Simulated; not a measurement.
# Band line-up in the AlN/GaN superlattice

A superlattice of AlN and GaN along [001], 8 atomic planes of each, on a common in-plane lattice constant of 4.4722 Å (cubic cell); both have the zinc-blende structure. The atoms are relaxed. Colours compare each state's weight in a slice in the middle of either layer; small dots are states that lie mostly near the interfaces. Calculated with the LDA functional (a plane-wave cutoff of 420 eV and 8 × 8 × 2 k-points). Zero is the highest filled state on the path.

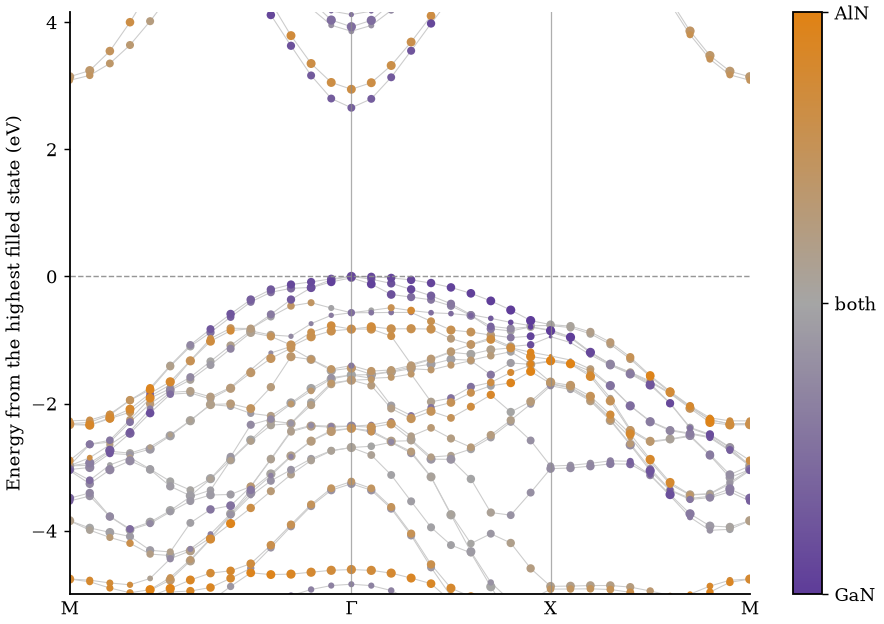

The highest filled state on the path, at Γ, and the lowest empty one, at Γ, both lie mostly on GaN. The gap between them is 2.65 eV, which LDA as a rule makes too small. Both edges belong to GaN, so electrons and holes would gather there: a type-I line-up. The functional's gap error differs between the two materials, which can move close edges past each other. AlN is stretched in the plane: its atomic planes lie 7 % closer together than in a cubic crystal of that constant. Strain and the thinness of the layers move the edges, and states at Γ can stem from other points of the layers' own zones, since the long cell folds them together. Spin–orbit coupling is left out.

The run (SCF, states at listed k-points and DOS, LDA, AlGaN2, 16 atoms, k-mesh 8×8×2, cutoff 420 eV, dense mesh 12×12×4) took 29 s on 4 threads of AMD EPYC 9B14 (Zen 4), shared host.
